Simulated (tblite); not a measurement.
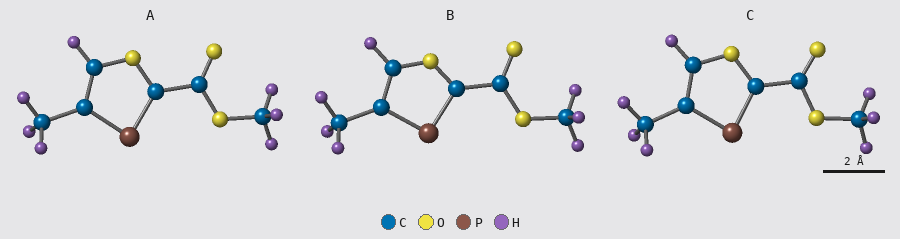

3 geometries from one relaxation of C6H7O3P, in shuffled order. The picture is a ball-and-stick view, seen face on.

Computed with GFN2-xTB geometry optimisation, gas phase in tblite 0.8.0. 

**Put them in the order of the run, from the start to the converged end.**

B, A, C. They are steps 0, 11, 48, at +1.243 eV, +0.054 eV relative to the last. After 48 geometry steps the energy has fallen by 1.243 eV. The largest move after the best rigid fit is that of an H atom, 0.39 Å. Largest moves by element: H 0.39 Å, C 0.25 Å, O 0.25 Å, P 0.12 Å. Among the contacts that change: C–O 1.252 → 1.344 Å, C–O 1.268 → 1.328 Å, C–O 1.396 → 1.350 Å, C–H 1.125 → 1.088 Å. Among the angles between lasting bonds that change: C–O–C 123.2° → 110.7°, O–C–P 104.1° → 115.9°, C–C–P 101.6° → 110.0°. The run took 0.3 s on 1 thread of Arm Neoverse V2, with other jobs on the host.
